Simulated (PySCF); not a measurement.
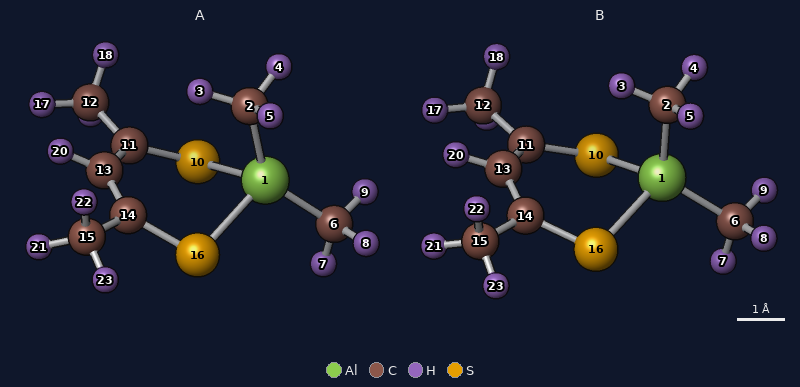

Two geometries of C₇H₁₃AlS₂, drawn at one scale. One is the start of a relaxation, the other its converged end. Style: ball-and-stick. Shown from a free direction.

The calculation used PBE0-D3(BJ)/def2-SVP geometry optimisation, gas phase (PySCF). 

### Which one is relaxed?

Structure B is the relaxed one. The start comes from GFN2-xTB. Its atoms were then displaced at random by about 0.03 Å. Over 9 geometry steps the energy falls by 56.4 kJ/mol. The largest move after the best rigid fit is that of an H atom, 0.49 Å. By element the largest moves are H 0.49 Å, C 0.39 Å, S 0.21 Å, Al 0.10 Å. Among the contacts that change: Al–S 2.446 → 2.329 Å, C–H 1.148 → 1.104 Å, C–S 1.735 → 1.692 Å, C–H 1.066 → 1.104 Å. Among the angles between lasting bonds that change: C–Al–C 139.2° → 123.0°, C–Al–S 102.3° → 108.9°, C–Al–S 102.6° → 109.1°. The run took 92 s on 2 threads of AMD EPYC 9R45 96-Core Processor (shared host).
